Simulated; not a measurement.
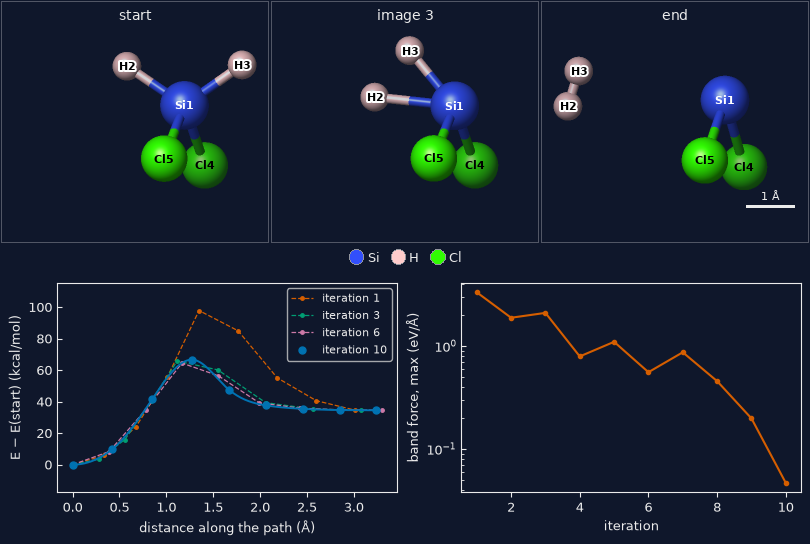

A search for the minimum-energy path of SiH2Cl2 by the nudged elastic band. Images are numbered from 0 (start) to 8 (end). The plot follows the band through its iterations. Style: ball-and-stick. Shown from a free direction.

All numbers below come from an electronic-structure code, RKS PBE/def2-SVP. Run with 7 movable images; climbing image; force threshold 0.05 eV/Å; iteration limit 60; starting path through a guess of the saddle point.

Judge this run.

Answer. The result is final at these settings. The band converged in 10 iterations. The largest component of the band force went from 3.3 to 0.047 eV/Å. The climbing image converged on the top of the path. Its vibrational analysis gives one imaginary mode (1282i cm⁻¹), as a transition state must have. The first iteration put the highest image at 97.9 kcal/mol. The highest point, image 3, lies 66.7 kcal/mol above the start and 32.1 kcal/mol above the end; the end is at +34.6 kcal/mol relative to the start.

Wall times: PBE/def2-SVP vibrational analysis, 25 s; PBE/def2-SVP path search (5 atoms), 1.7 min. They ran on one thread of Arm Neoverse V1. The times give a sense of scale, and aren't a controlled comparison. The hosts were shared with other jobs. The program was a development build.
